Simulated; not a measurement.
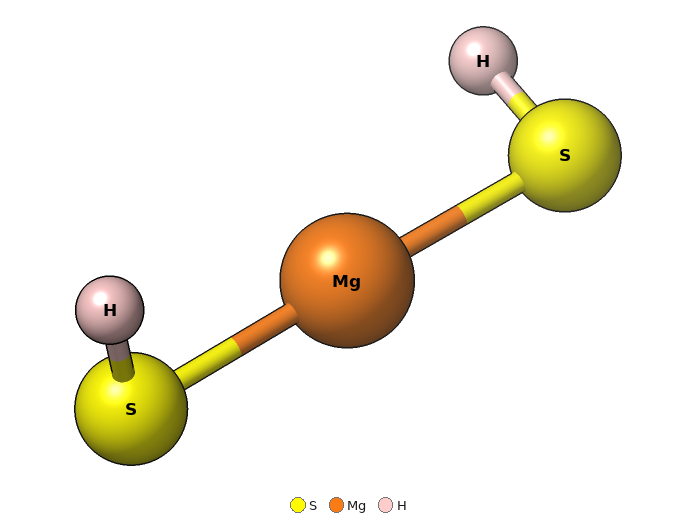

The picture shows the input geometry.

The calculation was set up as follows.

```yaml
crystal:
  periodic: [false, false, false]
  atoms:
    - {symbol: S, position_ang: [-2.273823, 0.016679, -0.393593]}
    - {symbol: Mg, position_ang: [-0.102702, 0.143794, 0.304728]}
    - {symbol: S, position_ang: [2.058936, 0.283774, 1.029508]}
    - {symbol: H, position_ang: [-1.965051, 0.458005, -1.626463]}
    - {symbol: H, position_ang: [2.332440, -0.975954, 0.644320]}
basis:
  gaussian: {orbitals: def2-SVP}
hamiltonian: {xc: {name: BLYP}, dispersion: d3bj}
md: {timestep: 2 fs, n_steps: 30, ensemble: nvt_langevin, temperature: 1500, initial_velocities: maxwell_boltzmann, friction: 0.01, seed: 945}
```

It was started with:

```sh
dft run in.yaml --threads 4 --pin off --events-out ev --progress --plain --max-ram 10444MiB
```

Result (its end):

```
mean field -27140.81869952 eV, -997.4066904995 hartree, gradient 1.7e-5 eV, S^2 0.000000; 0 other end points of the search recorded, 0 dependent functions left out
the calculation of the forces begins
reference -27140.81900448 eV, -997.4067017066 hartree; 23, 23 occupied and 41, 41 virtual orbitals, 705 factors
md step    29: t =    58.00 fs  T =  1218.0 K  F+E_penalty+E_count = -27141.05529811 eV  E_kin = 0.787209 eV  (27 SCF iters, 5 dispersion substeps)
these checks for a lower state are left out or cut short: starts, cluster_reference, orbital_swaps, neighbouring_geometries, increment
705 factors; their error is unknown
mean field -27140.74809884 eV, -997.4040959725 hartree, gradient 5.2e-6 eV, S^2 0.000000; 0 other end points of the search recorded, 0 dependent functions left out
the calculation of the forces begins
reference -27140.74840360 eV, -997.4041071724 hartree; 23, 23 occupied and 41, 41 virtual orbitals, 705 factors
705 factors; their error is unknown
mean field -27140.74809884 eV, -997.4040959725 hartree, gradient 5.1e-6 eV, S^2 0.000000; 1 other end points of the search recorded, 0 dependent functions left out
the calculation of the forces begins
reference -27140.74840360 eV, -997.4041071724 hartree; 23, 23 occupied and 41, 41 virtual orbitals, 705 factors
md step    30: t =    60.00 fs  T =  1421.7 K  F+E_penalty+E_count = -27140.98447834 eV  E_kin = 0.918871 eV  (26 SCF iters, 5 dispersion substeps)
Total energy: -27140.98478311 eV, -997.4127939590 hartree
Atom 0 at    -2.219317     0.012643    -0.188210 Å, force     1.066185    -0.404484    -1.713695 eV/Å
Atom 1 at     0.182643     0.468295     0.109867 Å, force    -0.060604    -0.866537     0.482009 eV/Å
Atom 2 at     2.265255     0.129364     1.452415 Å, force    -0.960074     0.003224    -1.114825 eV/Å
Atom 3 at    -2.069057    -0.540267    -1.543179 Å, force    -0.117243     0.748643     1.738625 eV/Å
Atom 4 at     1.561995     1.176627     1.936714 Å, force     0.071736     0.519155     0.607886 eV/Å
Dipole moment:     0.049937     0.312709    -0.396287 e Å
```

Self-consistency was reached.

Time and hardware: the calculation behind this (5 atoms in its input) took 16 s of wall time on 4 threads of Arm Neoverse V1. The host was shared, and the program was a development build.
